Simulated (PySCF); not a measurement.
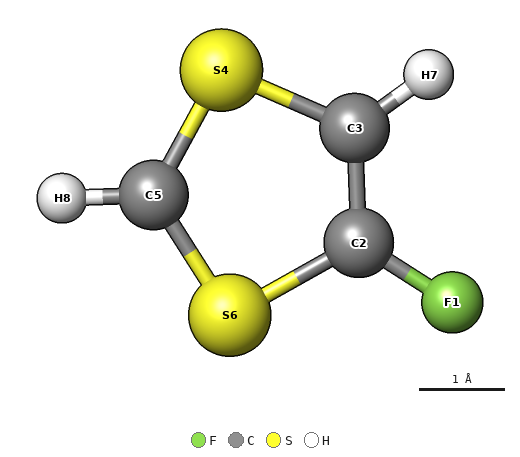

*The input geometry (ball-and-stick view, seen on its broad side; atoms are numbered from 1 in the order of the input).*

Bond lengths as drawn: C–C 1.35 Å, C–F 1.31 Å, C–H 1.08 Å and C–S 1.68 to 1.74 Å.

Excited-state calculation of C$_{3}$H$_{2}$FS$_{2}$ (charge +1)

- system: C$_{3}$H$_{2}$FS$_{2}$, charge +1, SMILES Fc1cs[cH+]s1
- method: TDA PBE0/MINI, vertical, gas phase, core orbitals frozen in the response (PySCF 2.14.0)

The geometry comes from this level: GFN2-xTB. It belongs to a series of runs on one base structure; here: PBE0/MINI; 12 states, TDA; grid level 4.

**The input**
```
{"job": {"kind": "uv", "xc": "PBE0", "basis": "MINI", "nstates": 12, "ntriplets": 2, "tda": true, "grid": 4}, "charge": 1, "multiplicity": 1}
F      2.240538    -0.633123     0.573703
C      1.011168    -0.302003     0.276747
C      0.654754     0.823658    -0.384956
S     -1.022136     1.027927    -0.651203
C     -1.463690    -0.401162     0.109161
S     -0.268270    -1.380892     0.765195
H      1.357635     1.562645    -0.734780
H     -2.500942    -0.687636     0.177048
```

The first line tells a small driver script what to run in PySCF; the rest is the geometry in Å.

Command:
```bash
OMP_NUM_THREADS=1 python <driver script> task.json out
```

**The program's output**
```
coarse grid: 8832 points
cycle   1  E = -1005.1132602461  dE =  1.423e+00  |g| = 4.542e-01  |ddm| = 5.072e+00
cycle   2  E = -1005.0558370482  dE =  5.742e-02  |g| = 6.669e-01  |ddm| = 1.869e+00
cycle   3  E = -1005.1894346226  dE = -1.336e-01  |g| = 9.084e-02  |ddm| = 1.123e+00
cycle   4  E = -1005.1915042227  dE = -2.070e-03  |g| = 5.836e-02  |ddm| = 2.920e-01
cycle   5  E = -1005.1927592240  dE = -1.255e-03  |g| = 1.213e-02  |ddm| = 1.191e-01
cycle   6  E = -1005.1928126845  dE = -5.346e-05  |g| = 3.109e-03  |ddm| = 2.773e-02
cycle   7  E = -1005.1928156643  dE = -2.980e-06  |g| = 1.029e-03  |ddm| = 6.226e-03
final grid: 203456 points
cycle   8  E = -1005.2305041654  dE = -2.987e-06  |g| = 4.901e-03  |ddm| = 1.856e-02
cycle   9  E = -1005.2304964109  dE =  7.755e-06  |g| = 6.771e-03  |ddm| = 2.076e-02
cycle  10  E = -1005.2305127521  dE = -1.634e-05  |g| = 7.764e-04  |ddm| = 1.235e-02
cycle  11  E = -1005.2305130005  dE = -2.484e-07  |g| = 9.107e-05  |ddm| = 1.666e-03
cycle  12  E = -1005.2305130023  dE = -1.758e-09  |g| = 5.947e-05  |ddm| = 2.668e-04
cycle  13  E = -1005.2305130036  dE = -1.312e-09  |g| = 8.778e-06  |ddm| = 1.175e-04
cycle  14  E = -1005.2305130036  dE = -2.387e-11  |g| = 3.081e-06  |ddm| = 2.118e-05
```

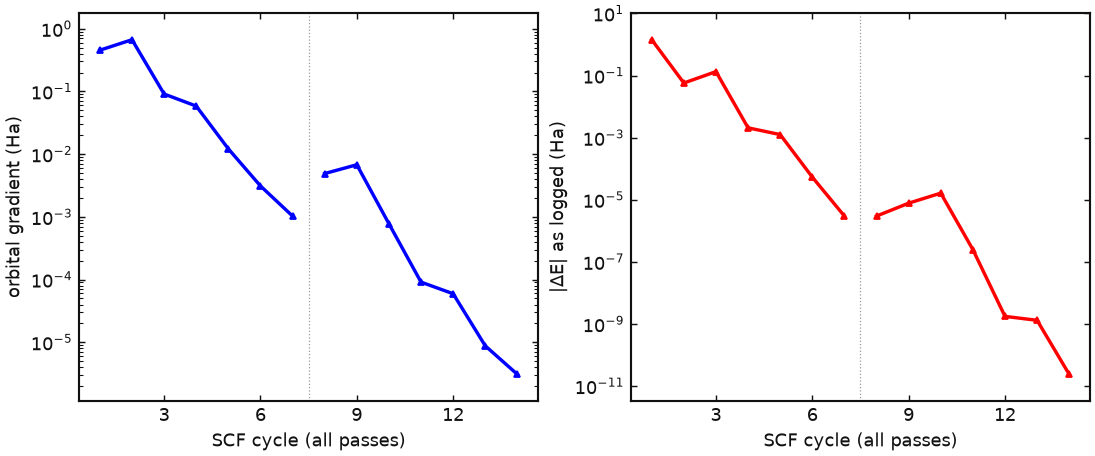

*Convergence of the self-consistent field: orbital gradient and size of the energy change against the SCF cycle. The dotted line marks the change from a coarse to the final integration grid.*

The first 7 cycles use a coarse grid, the final grid takes over at cycle 8, and the field converges after 14 cycles in all.

```
converged SCF energy = -1005.2305130036

Static polarisability (au): isotropic 39.295, principal 9.463 53.326 55.096

Singlet excitations
state   eV       nm        f      main configurations
  1   4.9262    251.7   0.07410   H->L 0.90
  2   6.0738    204.1   0.00481   H-2->L 0.99
  3   6.3312    195.8   0.11599   H-1->L 0.82, H->L+1 0.08
  4   6.4001    193.7   0.00024   H-3->L 0.99
  5   6.5026    190.7   0.00008   H->L+2 0.99
  6   7.6606    161.8   0.00003   H-1->L+2 0.99
  7   7.6904    161.2   0.11455   H-1->L+1 0.41, H->L+1 0.35, H-2->L+2 0.12
  8   7.9502    156.0   0.00022   H-2->L+1 0.97
  9   8.2294    150.7   0.02726   H-4->L 0.59, H-1->L+1 0.16, H->L+1 0.09
 10   8.3708    148.1   0.00826   H-5->L 0.66, H-6->L 0.23
 11   8.5092    145.7   0.16307   H-4->L 0.27, H-1->L+1 0.24, H->L+1 0.23
 12   8.5980    144.2   0.00029   H->L+3 0.90

Triplet excitations (Tamm-Dancoff, eV): 3.0887 4.1628
```

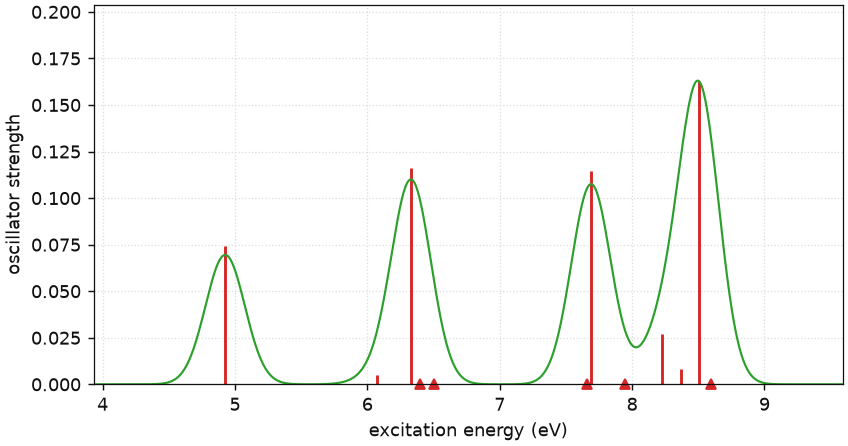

*Computed excitations as sticks (degenerate states added up, dark ones marked on the axis), with a Gaussian envelope of 0.35 eV full width at half maximum, scaled to the tallest.*

Of the 12 states the lowest lies at 4.93 eV (f = 0.074); the strongest line is at 8.51 eV, or 146 nm (f = 0.163).

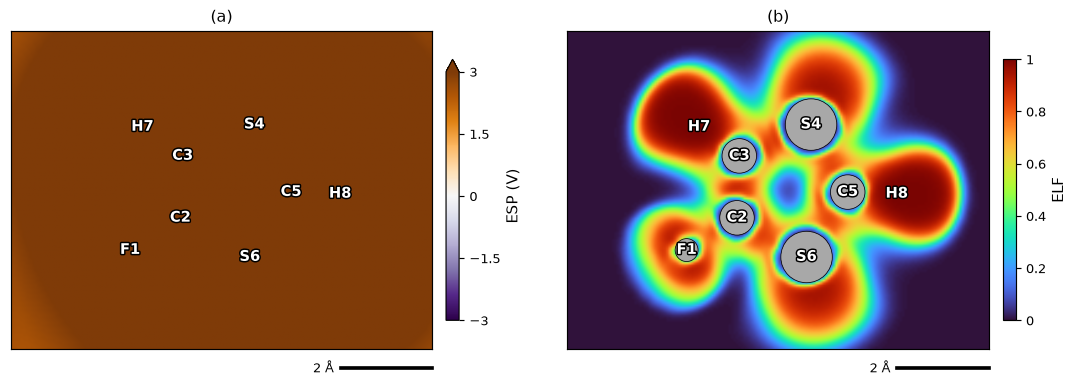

*(a) electrostatic potential; (b) electron localisation function on the molecular plane. Grey discs, where drawn, cover atomic cores.*

Atoms in the plane: F, C, S and H. C–C (1.35 Å): the ELF peaks at about 0.90 between the atoms; a multiple bond by its length, whose ELF region spreads away from the axis. C–S (1.68 Å): the ELF peaks at about 0.85 between the atoms, which marks a covalent bond. The potential has no marked negative region in this plane.

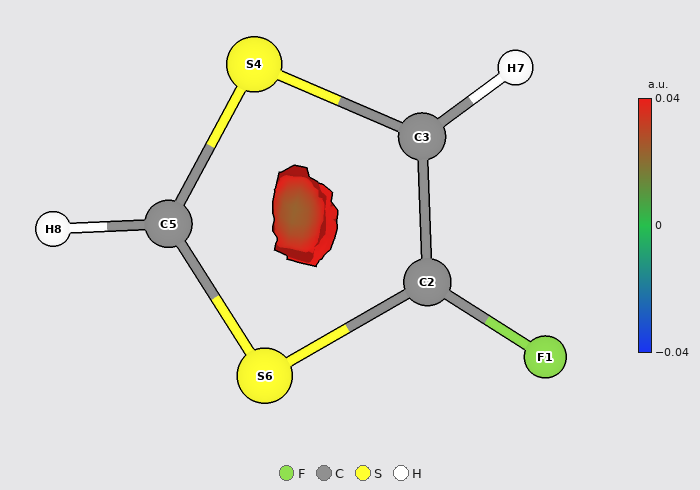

*Non-covalent interaction (NCI) plot: the surface where the reduced density gradient is 0.5, for densities under 0.05 a.u., coloured by sign(λ₂)ρ; seen face on.*

**Results in brief**

- outcome: converged
- total energy: −1005.230513 hartree
- HOMO: −15.75 eV
- LUMO: −10.46 eV
- mean polarisability: 39.30 a.u.
- lowest singlet excitation: 4.93 eV
- hardware: 1 CPU thread, shared host
- wall time: 4.7 s
- peak memory: 0.4 GiB

**Remarks**

Settings chosen away from the usual ones: PBE0/MINI; 12 states, TDA; grid level 4.

Hardware used: one thread of Arm Neoverse V2. The machine was shared with other jobs.
